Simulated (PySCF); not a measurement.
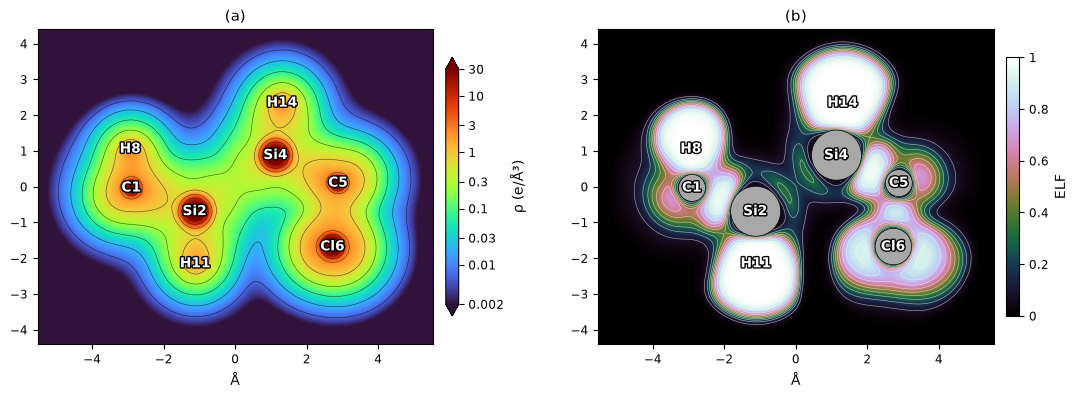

The picture shows: C$_{4}$H$_{11}$ClSi$_{2}$. (a) total electron density; (b) ELF on the plane of atoms C5, Si4 and H14. Grey discs cover the atomic cores in the ELF map.

Geometry: GFN2-xTB.

The calculation used PBE0/pcSseg-1, SCF density, gas phase, non-relativistic in PySCF.

```xyz
18

C     2.8935   -0.0760   -0.0718
Si    1.1793    0.5602   -0.5725
C     0.0596   -0.7818   -1.3821
Si   -1.2052   -0.6642    0.0478
C    -2.8724    0.0818   -0.5150
Cl   -2.5664    1.5850   -1.4200
C    -0.0693    0.6210    0.8934
H     2.8190   -0.9980    0.4963
H     3.4143    0.6507    0.5426
H     3.5097   -0.2715   -0.9430
H     1.2824    1.8056   -1.3409
H     0.5255   -1.7571   -1.4890
H    -0.3323   -0.5129   -2.3585
H    -1.5217   -1.8921    0.7895
H    -3.5168    0.3447    0.3191
H    -3.4223   -0.5772   -1.1812
H     0.3392    0.2964    1.8460
H    -0.5249    1.5917    1.0632
```

Interpret the plot.

Answer.
- Atoms in the plane: C, Si, Cl and H.
- C–Cl (1.78 Å): the density is about 1.3 e/Å³ at the midpoint; the ELF peaks at about 0.90 between the atoms: a covalent bond.
- C–Si (1.90 Å): ρ at the midpoint is about 0.92 e/Å³; the ELF peaks at about 0.95 between the atoms; a covalent bond.
- C–H (1.09 Å): the density is about 1.9 e/Å³ at the midpoint; the ELF climbs to about 1 towards the hydrogen, as it does in any bond to H (a covalent bond by its length).
- Si–H (1.47 Å): ρ at the midpoint is about 0.8 e/Å³; the ELF climbs to about 1 towards the hydrogen.
- The ELF also peaks beside Cl6, away from the bonds: lone-pair regions.

The PBE0/pcSseg-1 NMR shielding run behind this (18 atoms in its input) took 62 s (wall time) on one thread of Intel Xeon at 2.7 GHz, with a peak memory of 1 GiB. The host was shared with other jobs.
